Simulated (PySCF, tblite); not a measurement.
**C4H12BF3N2: geometry, infrared bands and NMR shifts**

Wanted: the infrared bands and NMR shifts of C4H12BF3N2 (`CC[B@H-]([NH3+])NCC(F)(F)F`), by calculation.

The runs use tblite 0.8.0 and PySCF 2.14.0, with density-fitted response routines of our own; the level of theory stands in each step. All values are computed, except where a source is named. Atoms count from 0, in the outputs and in this text.

## Step 1: Starting geometry

22 atoms, charge 0, multiplicity 1; geometry from: force field or distance geometry start.

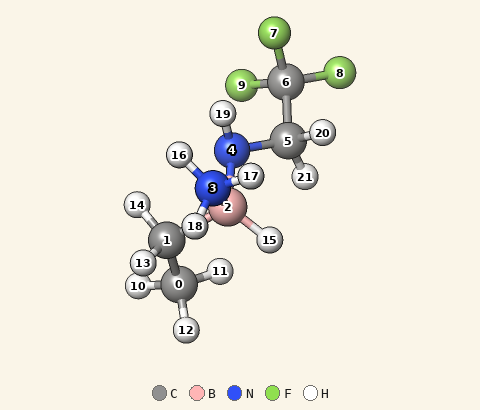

As it starts; carbon grey, boron pink, nitrogen blue, fluorine green, hydrogen white, atoms numbered; sticks join atoms by distance.

## Step 2: Geometry optimisation with GFN2-xTB

What the job is given:

```
{"job": {"kind": "relax", "xc": "GFN2-xTB", "basis": "xTB"}, "charge": 0, "multiplicity": 1}
C     -2.303100    -1.253300    -0.028000
C     -1.722600    -0.046400    -0.708200
B     -0.576000     0.676300     0.196400
N     -0.584600     2.143100    -0.291600
N      0.724500     0.052000    -0.243600
C      1.550500    -0.449500     0.800100
C      2.821000    -1.036400     0.201700
F      3.559300    -0.118800    -0.502200
F      3.625600    -1.585000     1.202500
F      2.505000    -2.092500    -0.648100
H     -2.602800    -1.967700    -0.830200
H     -1.564300    -1.711700     0.675100
H     -3.218100    -0.939700     0.544800
H     -2.528600     0.641300    -0.972500
H     -1.221400    -0.410800    -1.636200
H     -0.827000     0.569600     1.359400
H     -0.238400     2.222500    -1.282500
H     -0.078100     2.777200     0.353800
H     -1.589800     2.483500    -0.297200
H      1.263300     0.796800    -0.786600
H      1.898200     0.430100     1.407900
H      1.096900    -1.161400     1.484300
```

The run is started by

```console
OMP_NUM_THREADS=1 python probes_run.py task.json out
```

This one command runs all jobs of the session in turn.

The program printed:

```text
step      E/eV     max force
  0    -977.89962    2.814
  1    -978.31103    0.842
  2    -978.42489    0.715
  3    -978.48240    0.623
  4    -978.54151    0.481
  5    -978.57965    0.442
  6    -978.61966    0.355
  7    -978.64344    0.296
  8    -978.65888    0.238
  9    -978.66876    0.207
 10    -978.67770    0.185
 11    -978.68521    0.165
 12    -978.69109    0.192
 13    -978.69621    0.181
 14    -978.70160    0.149
 15    -978.70743    0.180
 16    -978.71289    0.166
 17    -978.71738    0.143
 18    -978.72130    0.133
 19    -978.72572    0.175
 20    -978.73132    0.322
 21    -978.73946    0.318
 22    -978.74341    0.945
 23    -978.76173    0.254
 24    -978.78071    0.294
 25    -978.79736    0.520
 26    -978.81169    0.548
 27    -978.82476    0.382
 28    -978.84048    0.352
 29    -978.85524    0.437
 30    -978.86901    0.312
 31    -978.87695    0.324
 32    -978.88042    0.286
 33    -978.88515    0.151
 34    -978.89043    0.196
 35    -978.89555    0.150
 36    -978.89765    0.088
 37    -978.89940    0.067
 38    -978.90061    0.067
 39    -978.90178    0.068
 40    -978.90293    0.086
 41    -978.90432    0.124
 42    -978.90583    0.137
 43    -978.90731    0.108
 44    -978.90867    0.078
 45    -978.90996    0.085
 46    -978.91129    0.100
 47    -978.91284    0.150
 48    -978.91475    0.131
 49    -978.91709    0.203
 50    -978.91994    0.139
 51    -978.92389    0.121
 52    -978.92676    0.126
 53    -978.93023    0.137
 54    -978.93418    0.135
 55    -978.93779    0.138
 56    -978.94076    0.132
 57    -978.94313    0.106
 58    -978.94541    0.109
 59    -978.94811    0.143
 60    -978.95138    0.191
 61    -978.95524    0.150
 62    -978.95850    0.282
 63    -978.96305    0.158
 64    -978.96739    0.178
 65    -978.97059    0.137
 66    -978.97361    0.112
 67    -978.97644    0.112
 68    -978.97842    0.117
 69    -978.97992    0.113
 70    -978.98210    0.096
 71    -978.98487    0.116
 72    -978.98745    0.105
 73    -978.98931    0.100
 74    -978.99126    0.126
 75    -978.99393    0.150
 76    -978.99799    0.164
 77    -979.00212    0.164
 78    -979.00669    0.158
 79    -979.01084    0.137
 80    -979.01488    0.130
 81    -979.01879    0.169
 82    -979.02209    0.189
 83    -979.02413    0.198
 84    -979.02726    0.117
 85    -979.02919    0.109
 86    -979.03060    0.065
 87    -979.03169    0.072
 88    -979.03260    0.078
 89    -979.03348    0.073
 90    -979.03431    0.064
 91    -979.03519    0.064
 92    -979.03618    0.067
 93    -979.03727    0.066
 94    -979.03853    0.076
 95    -979.04000    0.079
 96    -979.04171    0.122
 97    -979.04365    0.132
 98    -979.04600    0.146
 99    -979.04893    0.155
100    -979.05289    0.148
101    -979.05312    0.134
102    -979.05670    0.079
103    -979.05802    0.092
104    -979.06050    0.114
105    -979.06307    0.136
106    -979.06654    0.227
107    -979.06926    0.164
108    -979.07476    0.139
109    -979.07999    0.113
110    -979.08336    0.125
111    -979.08573    0.111
112    -979.08800    0.090
113    -979.08945    0.091
114    -979.09072    0.071
115    -979.09182    0.075
116    -979.09312    0.064
117    -979.09463    0.067
118    -979.09603    0.067
119    -979.09700    0.059
120    -979.09780    0.070
121    -979.09875    0.068
122    -979.10015    0.064
123    -979.10153    0.076
124    -979.10277    0.078
125    -979.10393    0.091
126    -979.10516    0.076
127    -979.10636    0.078
128    -979.10734    0.079
129    -979.10821    0.075
130    -979.10921    0.077
131    -979.11050    0.105
132    -979.11196    0.112
133    -979.11345    0.104
134    -979.11506    0.096
135    -979.11669    0.085
136    -979.11830    0.096
137    -979.11987    0.112
138    -979.12167    0.097
139    -979.12361    0.096
140    -979.12580    0.086
141    -979.12767    0.099
142    -979.12915    0.103
143    -979.13049    0.103
144    -979.13189    0.074
145    -979.13417    0.083
146    -979.13600    0.105
147    -979.13804    0.122
148    -979.13948    0.087
149    -979.14093    0.093
150    -979.14250    0.096
151    -979.14446    0.093
152    -979.14664    0.089
153    -979.14831    0.100
154    -979.15065    0.107
155    -979.15323    0.135
156    -979.15578    0.181
157    -979.15903    0.098
158    -979.16150    0.105
159    -979.16364    0.083
160    -979.16524    0.079
161    -979.16633    0.060
162    -979.16713    0.057
163    -979.16770    0.081
164    -979.16824    0.056
165    -979.16908    0.048
166    -979.16981    0.048
167    -979.17066    0.057
168    -979.17135    0.058
169    -979.17194    0.049
170    -979.17240    0.040
171    -979.17282    0.040
172    -979.17318    0.036
173    -979.17350    0.030
174    -979.17375    0.028
175    -979.17392    0.025
176    -979.17404    0.028
177    -979.17414    0.029
178    -979.17425    0.027
179    -979.17434    0.018
180    -979.17442    0.015
181    -979.17447    0.010
182    -979.17451    0.015
183    -979.17454    0.015
184    -979.17457    0.012
185    -979.17460    0.011
186    -979.17464    0.014
187    -979.17469    0.015
188    -979.17475    0.018
189    -979.17482    0.016
190    -979.17488    0.017
191    -979.17495    0.019
192    -979.17505    0.023
193    -979.17519    0.024
194    -979.17536    0.037
195    -979.17554    0.037
196    -979.17573    0.027
197    -979.17590    0.029
198    -979.17602    0.018
199    -979.17609    0.018
200    -979.17613    0.013
201    -979.17616    0.014
202    -979.17618    0.014
203    -979.17620    0.009
```

Along the way: (not every step is listed)

```
step  energy from step 0 (eV)  largest force (eV/Å)
   0                   0.0000                2.8135
   1                  -0.4114                0.8422
   2                  -0.5253                0.7148
   3                  -0.5828                0.6229
   4                  -0.6419                0.4806
   5                  -0.6800                0.4423
   6                  -0.7200                0.3550
   7                  -0.7438                0.2961
   8                  -0.7593                0.2381
  27                  -0.9251                0.3825
  46                  -1.0117                0.1002
  65                  -1.0710                0.1374
  84                  -1.1276                0.1172
 103                  -1.1584                0.0917
 122                  -1.2005                0.0640
 141                  -1.2280                0.0990
 160                  -1.2656                0.0787
 179                  -1.2747                0.0176
 198                  -1.2764                0.0183
 199                  -1.2765                0.0181
 200                  -1.2765                0.0131
 201                  -1.2765                0.0145
 202                  -1.2766                0.0139
 203                  -1.2766                0.0086
```

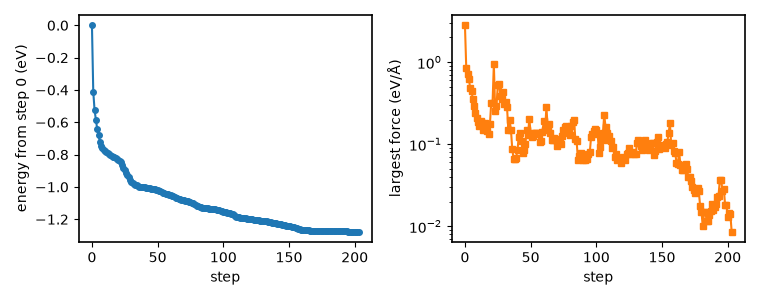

Energy and largest force along the relaxation.

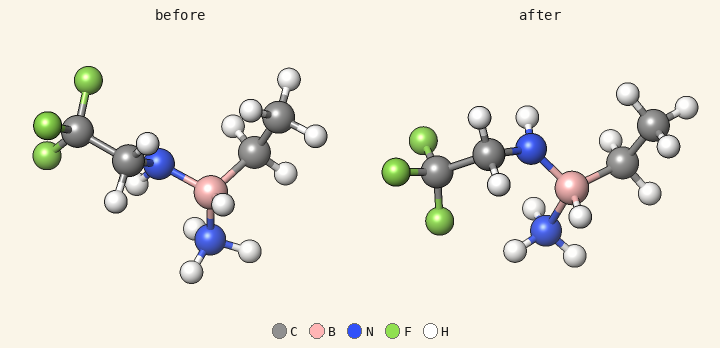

Before and after, at one scale.

Distances of close pairs at the start and the end, largest changes first:

```
  bond  before (Å)  after (Å)  change (Å)
 B2–N3       1.546      1.761      +0.215
N4–H19       1.068      1.007      -0.061
 C6–F8       1.396      1.342      -0.054
N3–H18       1.061      1.013      -0.049
 C6–F9       1.392      1.344      -0.048
 B2–N4       1.508      1.463      -0.045
N3–H16       1.053      1.014      -0.039
C0–H12       1.124      1.087      -0.037
```

The next job starts from the end point, and lists it.

## Step 3: Harmonic vibrations with GFN2-xTB

What the job is given:

```
{"job": {"kind": "ir", "xc": "GFN2-xTB", "basis": "xTB"}, "charge": 0, "multiplicity": 1}
C     -2.675548    -1.137830    -0.117862
C     -1.919834     0.075780    -0.660252
B     -0.591041     0.406137     0.207199
N      0.027755     1.856476    -0.576027
N      0.442794    -0.620437     0.070908
C      1.555185    -0.812933     0.933229
C      2.848181    -0.161419     0.410032
F      2.775132     1.188528     0.378429
F      3.923071    -0.457303     1.157358
F      3.138308    -0.534683    -0.847673
H     -3.545639    -1.374443    -0.730024
H     -2.022505    -2.006855    -0.095633
H     -3.012166    -0.945604     0.897885
H     -2.610134     0.924316    -0.670044
H     -1.663378    -0.125775    -1.705537
H     -0.752740     0.767560     1.325502
H      0.291956     1.612621    -1.523662
H      0.837477     2.203284    -0.074652
H     -0.703826     2.556567    -0.588405
H      0.498206    -1.158748    -0.777979
H      1.347162    -0.360743     1.906691
H      1.801172    -1.875113     1.079668
```

The program printed:

```text
mode    cm-1     km/mol
  1      25.3      4.71
  2      48.5      2.92
  3      73.2      2.67
  4      83.0      4.38
  5     136.8      2.30
  6     146.0      1.29
  7     192.1      4.88
  8     198.1      7.64
  9     252.6      1.00
 10     288.5      5.82
 11     315.3     28.20
 12     324.8      4.41
 13     344.3      0.61
 14     424.6     55.29
 15     443.0     11.16
 16     473.0     14.33
 17     499.3    197.99
 18     504.8     24.78
 19     592.9     48.31
 20     634.2     50.73
 21     648.4     66.50
 22     747.3      3.18
 23     770.8     23.14
 24     865.7      7.23
 25     905.1     18.50
 26     966.1     89.46
 27    1001.3    145.81
 28    1019.1     46.24
 29    1049.8     14.01
 30    1064.0    315.02
 31    1083.7     42.04
 32    1089.8     75.61
 33    1123.4     57.97
 34    1149.4     78.15
 35    1186.7    261.56
 36    1203.6    147.02
 37    1206.4    130.13
 38    1270.0     11.56
 39    1299.0     12.63
 40    1317.2      4.45
 41    1394.3    100.96
 42    1410.4      0.98
 43    1427.3      1.42
 44    1497.1     41.32
 45    1505.5     59.31
 46    1508.6      0.63
 47    1513.9      2.13
 48    1518.9      1.70
 49    2484.0    204.39
 50    2874.5     49.41
 51    2929.2    105.78
 52    2952.4     78.74
 53    2972.9     16.03
 54    2996.6     88.24
 55    3031.5     64.08
 56    3037.9     38.93
 57    3430.1      6.17
 58    3455.9     18.00
 59    3464.5     15.75
 60    3475.3      6.26
```

The strongest bands and the atoms that carry them (share of the mass-weighted mode):

```
cm⁻¹  km/mol                                  atoms
 499   198.0                                B2 49 %
1001   145.8             H15 23 %, B2 12 %, C6 11 %
1064   315.0                       C6 71 %, F8 18 %
1187   261.6  H17 29 %, H16 29 %, H18 25 %, N3 14 %
1204   147.0   H20 32 %, H21 20 %, N4 13 %, C6 11 %
1206   130.1   H19 22 %, C5 21 %, N4 17 %, H20 13 %
2484   204.4                               H15 93 %
2929   105.8                     H14 72 %, H13 19 %
```

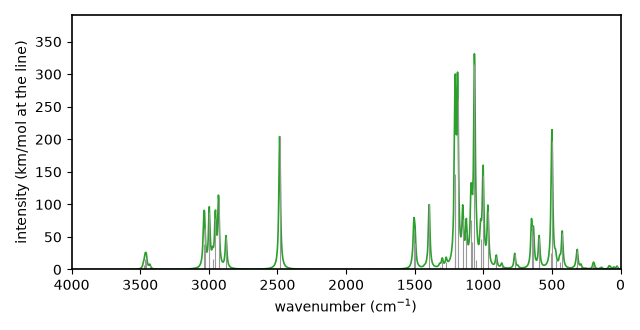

The infrared spectrum from these modes, unscaled. Lines are broadened to a width of 14 cm⁻¹ (Lorentzian).

## Step 4: NMR shieldings: PBE0/pcSseg-1

The job, as its differences from that of step 3:

```diff
@@ -1,2 +1,2 @@
-{"job": {"kind": "ir", "xc": "GFN2-xTB", "basis": "xTB"}, "charge": 0, "multiplicity": 1}
+{"job": {"kind": "nmr", "xc": "PBE0", "basis": "pcSseg-1"}, "charge": 0, "multiplicity": 1}
 C     -2.675548    -1.137830    -0.117862
```

Method: GIAO PBE0/pcSseg-1 NMR shielding, non-relativistic, gas phase.

The program printed:

```text
coarse grid: 18256 points
cycle   1  E = -592.6332958220  dE =  1.205e+00  |g| = 1.009e+00  |ddm| = 3.904e+00
cycle   2  E = -592.4599853808  dE =  1.733e-01  |g| = 1.456e+00  |ddm| = 1.683e+00
cycle   3  E = -592.8336396895  dE = -3.737e-01  |g| = 8.050e-02  |ddm| = 9.883e-01
cycle   4  E = -592.8346500020  dE = -1.010e-03  |g| = 4.567e-02  |ddm| = 9.718e-02
cycle   5  E = -592.8351032359  dE = -4.532e-04  |g| = 7.137e-03  |ddm| = 3.718e-02
cycle   6  E = -592.8351128400  dE = -9.604e-06  |g| = 2.654e-03  |ddm| = 7.227e-03
final grid: 177304 points
cycle   7  E = -592.9073383488  dE = -8.443e-05  |g| = 1.067e-02  |ddm| = 3.552e-02
cycle   8  E = -592.9073265256  dE =  1.182e-05  |g| = 1.329e-02  |ddm| = 2.019e-02
cycle   9  E = -592.9073642112  dE = -3.769e-05  |g| = 8.659e-04  |ddm| = 1.063e-02
cycle  10  E = -592.9073643175  dE = -1.063e-07  |g| = 3.468e-04  |ddm| = 8.281e-04
cycle  11  E = -592.9073643378  dE = -2.035e-08  |g| = 7.620e-05  |ddm| = 2.574e-04
cycle  12  E = -592.9073643390  dE = -1.154e-09  |g| = 2.288e-05  |ddm| = 7.438e-05
cycle  13  E = -592.9073643391  dE = -9.982e-11  |g| = 5.610e-06  |ddm| = 2.091e-05
converged SCF energy = -592.9073643391

GIAO shielding tensors (ppm)
atom      isotropic    diamagn.    paramagn.     s11        s22        s33       span
  0 C      173.472     245.046     -71.574    164.795    169.151    186.471     21.676
  1 C      168.384     251.703     -83.319    162.312    165.267    177.574     15.263
  2 B      103.557     190.008     -86.451     87.295    110.740    112.637     25.341
  3 N      204.989     320.823    -115.834    188.601    207.097    219.270     30.669
  4 N      225.256     325.554    -100.298    192.814    226.666    256.287     63.472
  5 C      129.651     243.464    -113.813    105.102    129.634    154.216     49.114
  6 C       50.147     248.576    -198.430     43.384     49.539     57.517     14.133
  7 F      268.342     477.266    -208.924    183.685    263.167    358.173    174.488
  8 F      263.929     467.218    -203.288    175.136    272.608    344.043    168.907
  9 F      265.146     475.506    -210.361    174.674    273.568    347.195    172.521
 10 H       30.606      27.935       2.671     25.618     27.869     38.331     12.712
 11 H       30.727      30.954      -0.227     25.529     31.166     35.486      9.956
 12 H       30.815      29.576       1.238     26.435     28.740     37.269     10.834
 13 H       31.397      32.869      -1.472     26.399     31.094     36.698     10.299
 14 H       31.807      34.146      -2.339     28.284     31.482     35.654      7.369
 15 H       28.873      33.334      -4.461     27.364     28.837     30.418      3.055
 16 H       30.273      33.427      -3.154     26.483     28.051     36.285      9.803
 17 H       28.432      32.551      -4.119     21.758     26.411     37.128     15.370
 18 H       29.682      31.685      -2.003     23.282     26.455     39.309     16.027
 19 H       31.424      37.051      -5.627     23.016     32.361     38.895     15.879
 20 H       28.238      29.666      -1.428     24.007     28.677     32.029      8.022
 21 H       27.869      27.924      -0.054     21.954     28.181     33.474     11.520
```

Run time: 1.7 min. Hardware: 1 thread of Arm Neoverse N1, shared host; peak memory 1.1 GiB.

The references, computed at this level on geometries of the same kind, shield at (ppm): ¹H TMS 31.72, ¹³C TMS 186.9, ¹⁹F CFCl3 170.9, ¹⁵N NH3 267.7, ¹¹B BF3·OEt2 100.1. Their shielding less the atom's gives the shift. The references are single molecules in the gas phase, so shifts against H2O, NH3, PH3, H3PO4 or CFCl3 are not on the usual liquid scales and can be off by tens of ppm. Atoms listed in one row are averaged.

```
        atoms                                     environment  σ (ppm)  δ (ppm)  δ scaled to CDCl3
           C6                                      CF3 carbon     50.1    136.8              131.6
           C5                             sp3 CH2 bonded to N    129.7     57.3               54.0
           C1                             sp3 CH2 bonded to B    168.4     18.5               16.2
           C0                                   methyl carbon    173.5     13.5               11.2
          H21              hydrogen on an sp3 CH2 bonded to N    27.87     3.85               3.73
          H20              hydrogen on an sp3 CH2 bonded to N    28.24     3.48               3.39
          H15            hydrogen on a boron bonded to C, 2 N    28.87     2.84                  –
H16, H17, H18  hydrogen on a donor nitrogen of a Lewis adduct    29.46     2.25                  –
H10, H11, H12                     hydrogen on a methyl carbon    30.72     1.00               1.05
          H13              hydrogen on an sp3 CH2 bonded to B    31.40     0.32               0.41
          H19           hydrogen on a nitrogen bonded to C, B    31.42     0.29                  –
          H14              hydrogen on an sp3 CH2 bonded to B    31.81    -0.09               0.02
           B2                       boron bonded to C, 2 N, H    103.6     -3.5                  –
           N3                donor nitrogen of a Lewis adduct    205.0     62.7                  –
           N4                      nitrogen bonded to C, B, H    225.3     42.5                  –
   F7, F8, F9                         fluorine of a CF3 group    265.8    -94.9                  –
```

The scaled column applies a straight-line fit of computed shieldings to shifts measured in CDCl3, and one for carbons that bear F (root-mean-square error 0.16 ppm for H, 1.9 ppm for C).

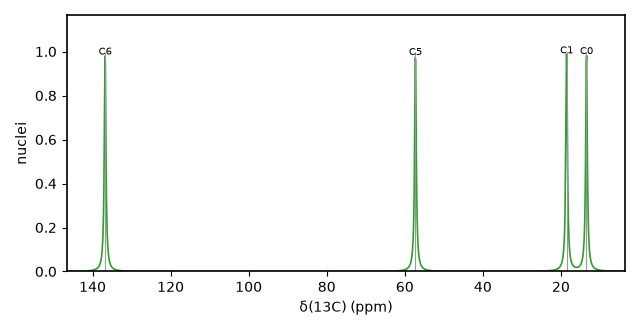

¹³C lines at the computed shifts, without couplings. Lines are broadened to a width of 0.49 ppm (Lorentzian).

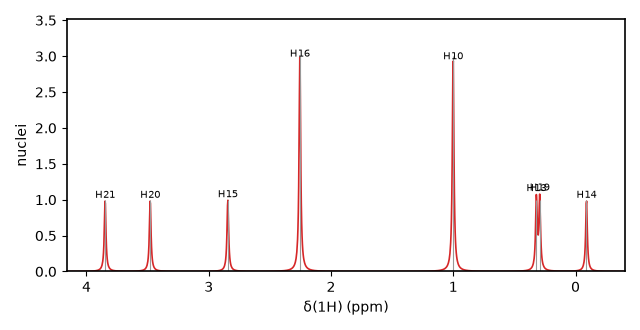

¹H lines at the computed shifts, without couplings. Lines are broadened to a width of 0.02 ppm (Lorentzian).

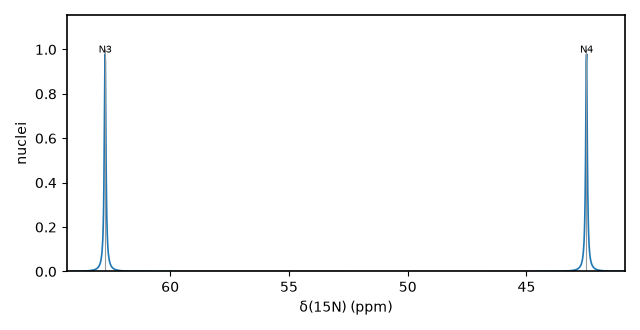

¹⁵N lines at the computed shifts, without couplings. Lines are broadened to a width of 0.08 ppm (Lorentzian).

The run also stored atomic charges by several schemes (e):

```
     atoms  Mulliken    IAO  Hirshfeld  ESP fit
        C0     -0.27  -0.40      -0.12    -0.27
        C1     -0.48  -0.39      -0.16    -0.11
        B2      0.35   0.04       0.06     0.43
        N3     -0.38  -0.47      -0.12    -0.97
        N4     -0.59  -0.47      -0.22    -0.44
        C5     -0.04  -0.18      -0.05    -0.43
        C6      0.74   0.78       0.25     0.76
F7, F8, F9     -0.28  -0.29      -0.10    -0.25
```

ESP fit charges:

C0 -0.27; C1 -0.11; B2 0.43; N3 -0.97; N4 -0.44; C5 -0.43; C6 0.76; F7 -0.26; F8 -0.25; F9 -0.24; H10 0.07; H11 0.04; H12 0.06; H13 0.01; H14 0.01; H15 -0.18; H16 0.36; H17 0.42; H18 0.38; H19 0.27; H20 0.18; H21 0.16

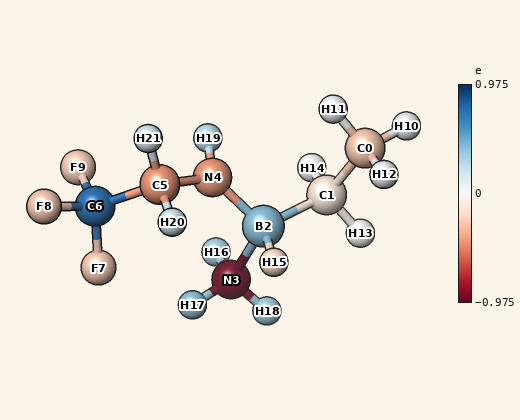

ESP fit charges, as colours on the atoms.

Mayer bond orders: C0–C1 1.07, C1–B2 0.95, B2–N3 0.45, B2–N4 0.98, N4–C5 1.05, C5–C6 0.98, C6–F7 0.95, C6–F8 1.00, C6–F9 1.00.

The fields below are evaluated on a grid from the run's orbitals.

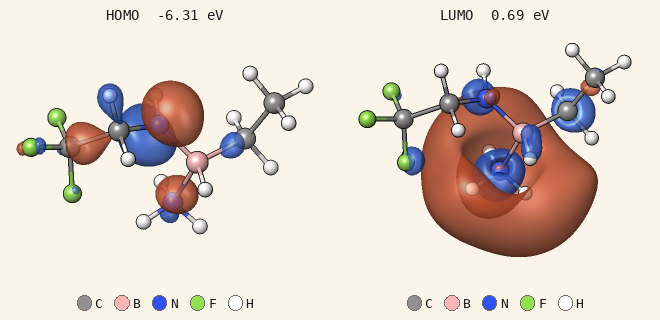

Frontier orbitals at PBE0/pcSseg-1; each surface holds 70 % of the orbital's density, blue and red mark the sign.

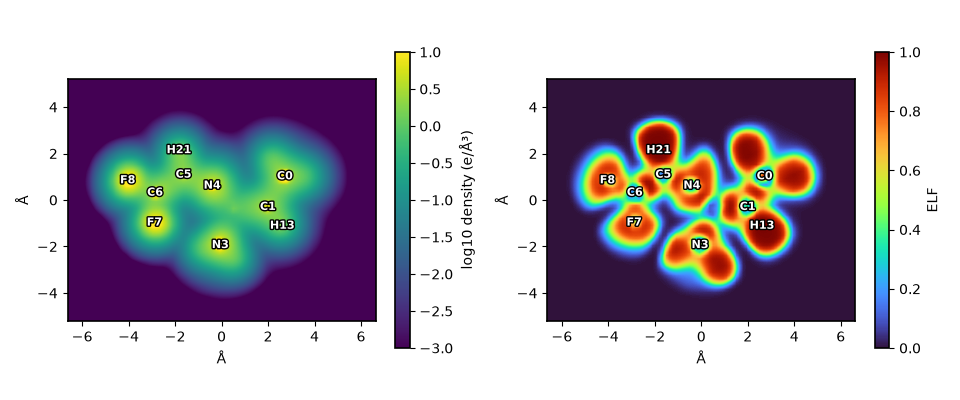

Density (left) and ELF (right) in a plane through or near 10 of the atoms.

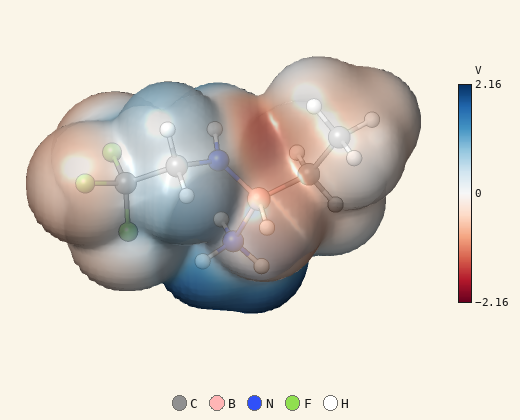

Electrostatic potential on the surface of density 0.002 e/bohr³; red is low, blue high. It runs from -0.96 to 2.16 V.

## Step 5: What came out

```
                                                                 quantity                                                value
                                strongest single infrared mode (GFN2-xTB)                                1064 cm⁻¹, 315 km/mol
                                             zero-point energy (GFN2-xTB)                                       108.4 kcal/mol
                                   ¹³C shifts against TMS (PBE0/pcSseg-1)                          136.8, 57.3, 18.5, 13.5 ppm
   ¹H shifts against TMS (PBE0/pcSseg-1, means over atoms taken as alike)  3.85, 3.48, 2.84, 2.25, 1.00, 0.32, 0.29, -0.09 ppm
                              ¹¹B shifts against BF3·OEt2 (PBE0/pcSseg-1)                                             -3.5 ppm
                                   ¹⁵N shifts against NH3 (PBE0/pcSseg-1)                                       62.7, 42.5 ppm
¹⁹F shifts against CFCl3 (PBE0/pcSseg-1, means over atoms taken as alike)                                            -94.9 ppm
                                    surface potential, least and greatest                                   -0.96 V and 2.16 V
```

In words: The optimisation took 203 steps and gained 1.277 eV; among the close pairs (by a distance rule), B2–N3 changed most, from 1.546 to 1.761 Å. All 60 modes are real, so the xTB geometry is a minimum. The strongest single mode, at 1064 cm⁻¹, moves mainly C6. Unscaled tight-binding wavenumbers are off by several per cent, some by more. Its intensities can rank the bands wrongly. At PBE0/pcSseg-1: The widest tensor belongs to F7, F8, F9: span 172 ppm, with a paramagnetic part of -208 ppm.
